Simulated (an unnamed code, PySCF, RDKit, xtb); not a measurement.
# Solving Si2H3BrClO+, step by step

Given the formula Si2H3BrClO+ (charge +1) and nothing else, which arrangement of the atoms is the most stable in the gas at 298.15 K, and what are its properties?

The funnel: GFN2-xTB relaxations, single points with a density functional, relaxations at B3LYP-D3(BJ)/def2-SVP, harmonic vibrations, and a last energy at a higher level. All values are calculated.

7 further runs of the same task are left out: 7 set aside as unsound or not needed.

## (1) Possible bonding patterns

A program enumerates the bonding patterns with one Lewis structure each (two rings at most, one unusual centre or charged pair), with their diastereomers. O–O, O–halogen and N–halogen bonds and N–N–N chains are not drawn. That gives 34 candidates.

c023 O[Si@]([SiH2+])(Cl)Br; c033 [OH2+]/[Si](Br)=[SiH]\Cl; c071 O[Si+](Br)[SiH2]Cl; c085 [SiH][OH+][Si@H](Cl)Br; c114 Cl[Si][OH+][SiH2]Br (triplet); c123 Cl[Si@]1(Br)[OH+][SiH2]1; c126 [OH2+]/[Si](Cl)=[SiH]\Br; c139 O[SiH2][Si+](Cl)Br; c157 O[SiH+][Si@H](Cl)Br; c194 [OH2+]/[Si](Cl)=[SiH]/Br; c207 [OH2+][Si@H](Cl)[Si]Br (triplet); c261 Cl[Si][OH+][SiH2]Br; c296 Cl[SiH2][OH+][Si]Br; c307 [OH2+][Si@]([SiH])(Cl)Br (triplet); c322 [SiH3]O[Si+](Cl)Br; c389 Cl[Si@@H]1[OH+][Si@@H]1Br; c399 [OH2+]/[Si](Br)=[SiH]/Cl; c420 O[Si+](Cl)[SiH2]Br; c424 [OH2+]/[SiH]=[Si](/Cl)Br; c490 Cl[Si@H]1[OH+][Si@@H]1Br; c532 [OH2+]/[SiH]=[Si](\Cl)Br; c617 [SiH][OH+][Si@H](Cl)Br (triplet); c658 [OH2+][Si@H](Br)[Si]Cl (triplet); c673 O[Si@H](Br)[SiH+]Cl; c700 [OH2+][Si][Si@H](Cl)Br (triplet); c715 [OH2+][Si@H](Br)[Si]Cl; c719 Cl[SiH+]O[SiH2]Br; c758 [OH2+][Si@]([SiH])(Cl)Br; c763 [SiH2+]O[Si@H](Cl)Br; c874 [OH2+][Si@H](Cl)[Si]Br; c885 Cl[SiH2][OH+][Si]Br (triplet); c891 Cl[SiH2]O[SiH+]Br; c955 [OH2+][Si][Si@H](Cl)Br; c994 O[Si@H](Cl)[SiH+]Br.

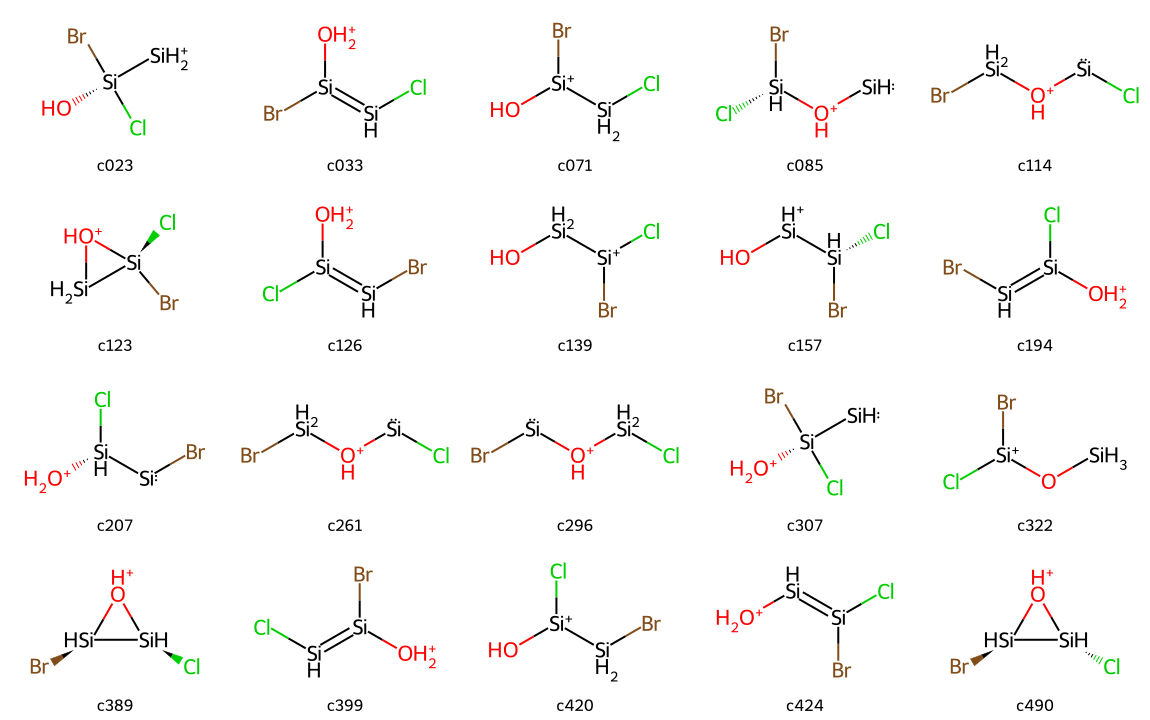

Structural formulas of the candidates (the first 20).

Candidates are built by distance geometry, with a force field where one applies, in up to four conformers (letters a to d). 7 starts with atoms placed at random are added, to find patterns that the rules miss.

## (2) Cheap relaxation of all starts

All 82 starts are relaxed the same way. One of them, c700c (enumerated, embedded by distance geometry and MMFF94), in full:

The input, start.xyz:

```xyz
8
c700c
Br     1.241597     0.612156    -1.055060
Cl    -1.688891     0.004918     0.486939
O      0.298646    -2.533102     1.842118
Si     1.125468    -1.182877     2.394126
Si     0.137743     0.616042     0.776002
H     -0.752711    -2.411475     1.761673
H      0.618514    -2.991730     1.012602
H      0.329820     2.051249     1.527442
```

Command:

```console
xtb start.xyz --gfn 2 --opt --chrg 1 --uhf 2
```

Output, cut to the lines that bear on the results:

```text
* xtb version 6.7.1
[...]
          :  # basis functions                  47          :
[...]
          :  # electrons                        30          :
[...]
          :  Hamiltonian                  GFN2-xTB          :
[...]
          :  net charge                          1          :
          :  unpaired electrons                  2          :
[...]
   *** convergence criteria satisfied after 19 iterations ***
[...]
   *** GEOMETRY OPTIMIZATION CONVERGED AFTER 65 ITERATIONS ***
[...]
   *** convergence criteria satisfied after 3 iterations ***
[...]
         ::                     SUMMARY                     ::
         :::::::::::::::::::::::::::::::::::::::::::::::::::::
         :: total energy             -17.265435982809 Eh    ::
         :: gradient norm              0.000993455125 Eh/a0 ::
         :: HOMO-LUMO gap              1.460878299869 eV    ::
         ::.................................................::
         :: SCC energy               -17.326000926144 Eh    ::
         :: -> isotropic ES            0.121753119744 Eh    ::
         :: -> anisotropic ES         -0.022878208728 Eh    ::
         :: -> anisotropic XC         -0.028809236975 Eh    ::
         :: -> dispersion             -0.006867986864 Eh    ::
         :: repulsion energy           0.060564943335 Eh    ::
         :: add. restraining           0.000000000000 Eh    ::
         :: total charge               1.000000000000 e     ::
         :::::::::::::::::::::::::::::::::::::::::::::::::::::
[...]
        16        1.0000           -0.4735877             -12.8870 (HOMO)
        17                         -0.4199014             -11.4261 (LUMO)
[...]
          | TOTAL ENERGY              -17.265435982809 Eh   |
          | GRADIENT NORM               0.000993455125 Eh/α |
          | HOMO-LUMO GAP               1.460878299869 eV   |
           -------------------------------------------------
[...]
```

## (3) Distinct minima at GFN2-xTB

82 of the 82 relaxations converged; 14 ended on a minimum already found. 68 distinct structures remain, the lowest 22 here:

| label | start | SMILES after | spin | energy (kcal/mol) | note |
| --- | --- | --- | --- | --- | --- |
| c719c | drawn | [Cl][SiH][O][SiH2][Br] ‡ | singlet | 0.0 |  |
| c719a | drawn | [Cl][SiH][O][SiH2][Br] ‡ | singlet | 0.0 |  |
| c653 | random | [Cl][SiH][O][SiH2][Br] ‡ | singlet | 0.1 |  |
| c719b | drawn | [Cl][SiH][O][SiH2][Br] ‡ | singlet | 0.7 |  |
| c763b | drawn | [SiH2][O][SiH]([Cl])[Br] ‡ | singlet | 4.0 |  |
| c891c | drawn | [Cl][SiH2][O][SiH][Br] ‡ | singlet | 6.2 |  |
| c891a | drawn | [Cl][SiH2][O][SiH][Br] ‡ | singlet | 6.2 |  |
| c891b | drawn | [Cl][SiH2][O][SiH][Br] ‡ | singlet | 6.3 |  |
| c322a | drawn | [SiH3][O][Si]([Cl])[Br] ‡ | singlet | 12.6 |  |
| c877 | random | [ClH].[Si][O][SiH2][Br] ‡ | singlet | 37.7 | loosely bound |
| c420a | drawn | O[Si+](Cl)[SiH2]Br | singlet | 38.2 |  |
| c420b | drawn | O[Si+](Cl)[SiH2]Br | singlet | 38.6 |  |
| c071a | drawn | O[Si+](Br)[SiH2]Cl | singlet | 39.5 |  |
| c157a | drawn | O[SiH+][Si@H](Cl)Br | singlet | 39.9 |  |
| c071b | drawn | O[Si+](Br)[SiH2]Cl | singlet | 40.0 |  |
| c139a | drawn | O[SiH2][Si+](Cl)Br | singlet | 40.1 |  |
| c420c | drawn | O[Si+](Cl)[SiH2]Br | singlet | 40.2 |  |
| c123a | drawn | O[SiH2][Si+](Cl)Br | singlet | 40.7 | bonds changed |
| c157c | drawn | O[SiH+][Si@H](Cl)Br | singlet | 40.7 |  |
| c157b | drawn | O[SiH+][Si@H](Cl)Br | singlet | 41.7 |  |
| c673b | drawn | O[Si@H](Br)[SiH+]Cl | singlet | 42.2 |  |
| c673a | drawn | O[Si@H](Br)[SiH+]Cl | singlet | 42.4 |  |

‡ marks the bonded skeleton alone, with all bonds drawn single: no Lewis structure was assigned that passes a check against the bond lengths.

GFN2-xTB has no spin polarisation, so it can't rank spin states and is rough for open shells.

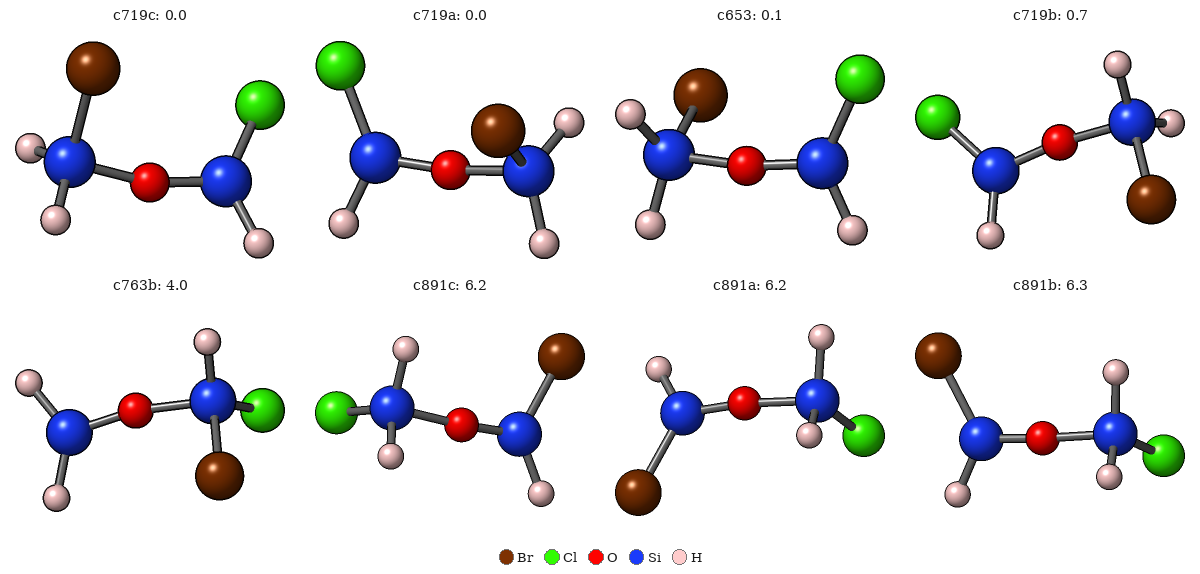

The 8 lowest minima that did not fall apart, with their GFN2-xTB energies in kcal/mol.

## (4) Single points on the low minima

A choice of the minima (the low ones first, few conformers of a pattern, up to a cap) and the lowest that fell apart get a single point at r2SCAN-D4/def2-SVP on the tight-binding geometry, and one at HF/STO-3G for comparison. The lowest singlets are also tried as triplets at the same geometry (label ending in t). Within 25 kcal/mol but not screened, among others: c653, c719b, c891b. The first, c719c:

The input, input.yaml:

```yaml
basis:
  gaussian:
    orbitals: def2-SVP
crystal:
  periodic: [false, false, false]
  atoms:
    - {symbol: Br, position_ang: [0.754342, 0.911499, -0.978315]}
    - {symbol: Cl, position_ang: [0.877253, -3.572175, 0.287706]}
    - {symbol: O, position_ang: [0.074985, -0.860288, 1.380761]}
    - {symbol: Si, position_ang: [0.846929, -2.191774, 1.633194]}
    - {symbol: Si, position_ang: [-0.591708, 0.582718, 0.703165]}
    - {symbol: H, position_ang: [1.437726, -2.120153, 2.944403]}
    - {symbol: H, position_ang: [-1.904006, 0.150862, 0.274970]}
    - {symbol: H, position_ang: [-0.397545, 1.536938, 1.771173]}
total_charge: 1
hamiltonian:
  xc: {name: r2SCAN}
  dispersion: d4
scf:
  lower_state_search: "off"
output:
  orbitals: {seedname: orbitals}
```

Command:

```console
dft run input.yaml --threads 2 --pin off --max-ram 4350MiB --events-out events.jsonl --progress --plain --runs-dir runs
```

Output, cut to the lines that bear on the results:

```text
Warning: RAYON_NUM_THREADS=2 ignored (pool sized by the plan → 2); use --threads N
Functional definition: r2SCAN
  name "r2SCAN"
[...]
1249 factors; their error is unknown
[...]
mean field -100393.67477269 eV, -3689.3994986196 hartree, gradient 4.0e-6 eV, S^2 0.000000; 0 other end points of the search recorded, 0 dependent functions left out
reference -100393.67478238 eV, -3689.3994989755 hartree; 45, 45 occupied and 70, 70 virtual orbitals, 1249 factors
Total energy: -100393.73558364 eV, -3689.4017333809 hartree
Checks for a lower state left out: stability, starts, cluster_reference, orbital_swaps, neighbouring_geometries, increment
```

It took 3.3 s on 2 threads of Intel Xeon Platinum 8259CL at 2.50GHz (Skylake/Cascade Lake), shared host; peak memory 0.17 GiB.

Relative energies in kcal/mol, each column from its lowest structure that stays in one piece:

| label | SMILES | spin | GFN2-xTB | HF/STO-3G | r2SCAN-D4/def2-SVP |
| --- | --- | --- | --- | --- | --- |
| c891a | [Cl][SiH2][O][SiH][Br] ‡ | singlet | 6.2 | 0.0 | 0.0 |
| c891c | [Cl][SiH2][O][SiH][Br] ‡ | singlet | 6.2 | 0.0 | 0.0 |
| c322a | [SiH3][O][Si]([Cl])[Br] ‡ | singlet | 12.6 | 5.3 | 1.8 |
| c719a | [Cl][SiH][O][SiH2][Br] ‡ | singlet | 0.0 | 7.5 | 2.6 |
| c719c | [Cl][SiH][O][SiH2][Br] ‡ | singlet | 0.0 | 7.5 | 2.6 |
| c763b | [SiH2][O][SiH]([Cl])[Br] ‡ | singlet | 4.0 | 3.5 | 4.4 |
| c740 | [OH][SiH][Cl].[SiH][Br] ‡ | singlet | 60.1 | 76.4 | 68.0 |
| c891at | [Cl][SiH2][O][SiH][Br] ‡ | triplet | – | – | 105.3 |
| c322at | [SiH3][O][Si]([Cl])[Br] ‡ | triplet | – | – | 119.1 |

‡ marks the bonded skeleton alone, with all bonds drawn single: no Lewis structure was assigned that passes a check against the bond lengths.

## (5) Patterns that tight binding lost

Some ordinary bonding patterns rearranged or fell apart under GFN2-xTB. Their starts are relaxed at r2SCAN-D4/def2-SVP instead (label ending in r). The first, c033ar:

The input, input.yaml:

```yaml
crystal:
  periodic: [false, false, false]
  atoms:
    - {symbol: Br, position_ang: [-2.419455, 1.763526, 1.175595]}
    - {symbol: Cl, position_ang: [0.223801, 0.718620, -2.386546]}
    - {symbol: O, position_ang: [-0.656941, -0.616432, 0.367324]}
    - {symbol: Si, position_ang: [-0.367818, 0.976658, 0.947170]}
    - {symbol: Si, position_ang: [0.681249, 2.190451, -0.905745]}
    - {symbol: H, position_ang: [-1.624607, -0.753381, 0.460271]}
    - {symbol: H, position_ang: [-0.379205, -0.631240, -0.609066]}
    - {symbol: H, position_ang: [2.081369, 1.919302, -0.707089]}
basis:
  gaussian: {orbitals: def2-SVP}
relax: {f_tol: 0.01}
scf: {lower_state_search: "off"}
total_charge: 1
hamiltonian: {xc: {name: r2SCAN}, dispersion: d4}
output: {orbitals: {seedname: orbitals}}
```

Command:

```console
dft run input.yaml --threads 2 --pin off --max-ram 4350MiB --events-out events.jsonl --progress --plain --runs-dir runs
```

Output, cut to the lines that bear on the results:

```text
Warning: RAYON_NUM_THREADS=2 ignored (pool sized by the plan → 2); use --threads N
[...]
[... 2 set-up lines as earlier in the session ...]
[...]
1249 factors; their error is unknown
[...]
mean field -100390.62608015 eV, -3689.2874612352 hartree, gradient 3.1e-6 eV, S^2 0.000000; 0 other end points of the search recorded, 0 dependent functions left out
[...]
reference -100390.62608910 eV, -3689.2874615641 hartree; 45, 45 occupied and 70, 70 virtual orbitals, 1249 factors
[...]
Atom 4 at     0.629716     1.905157    -1.018449 Å, force     0.000730     0.000077    -0.002616 eV/Å
Atom 5 at    -2.040820    -0.675393     0.088777 Å, force    -0.000341     0.001224     0.002053 eV/Å
Atom 6 at    -0.633012    -0.917898    -0.665299 Å, force    -0.004829     0.000386     0.005820 eV/Å
Atom 7 at     1.860362     2.746097    -0.906190 Å, force     0.001469     0.001249     0.000739 eV/Å
Dipole moment:    -0.020898    -0.480946    -0.470888 e Å
Checks for a lower state left out: stability, starts, cluster_reference, orbital_swaps, neighbouring_geometries, increment
```

It took 53 s on 2 threads of Intel Xeon Platinum 8259CL at 2.50GHz (Skylake/Cascade Lake), shared host; peak memory 0.19 GiB.

Energies at r2SCAN-D4/def2-SVP after that relaxation, from the lowest structure of the screen (which was not relaxed at this level):

| label | SMILES | spin | energy (kcal/mol) |
| --- | --- | --- | --- |
| c033ar | [OH2][Si]([Br])[SiH][Cl] ‡ | singlet | 48.0 |
| c123ar | Cl[Si@]1(Br)[OH+][SiH2]1 | singlet | 13.6 |
| c126ar | [OH2][Si]([Cl])[SiH][Br] ‡ | singlet | 47.8 |
| c194ar | [OH2][Si]1[Cl][SiH]1[Br] ‡ | singlet | 37.1 |
| c389ar | Cl[Si@@H]1[OH+][Si@@H]1Br | singlet | 13.0 |

‡ marks the bonded skeleton alone, with all bonds drawn single: no Lewis structure was assigned that passes a check against the bond lengths.

(Continued in part 2 of 3.)
